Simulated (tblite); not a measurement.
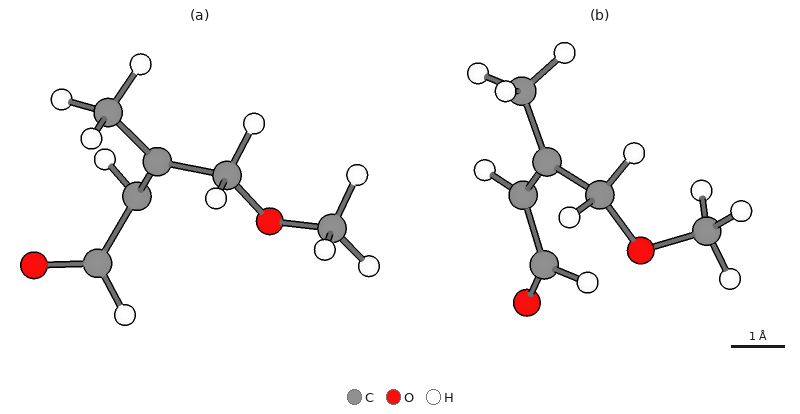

The structure of C₆H₁₀O₂ (charge +1, multiplicity 2) before (left) and after (right) a relaxation, at one scale.

The picture is a ball-and-stick view, seen at a tilt.

These are results of GFN2-xTB geometry optimisation, gas phase in tblite 0.8.0, not measurements. 

Summarise the run.

The atom that moves furthest after the best rigid fit is an O atom (2.20 Å). Largest moves by element: O 2.20 Å, H 1.75 Å, C 0.89 Å. Near-neighbour distances that change, for instance: C–C 1.473 → 1.345 Å, C–H 1.108 → 1.159 Å, C–C 1.482 → 1.437 Å, C–H 1.127 → 1.089 Å. Among the angles between lasting bonds that change: C–C–H 121.6° → 106.3°, C–C–H 109.2° → 120.8°, C–C–O 122.5° → 133.5°. Among other motions, groups turn about C–O by about 90°. After 155 geometry steps the energy has fallen by 48.7 kcal/mol. Cost: 0.81 s on 1 thread of Arm Neoverse V2, with other jobs on the host.
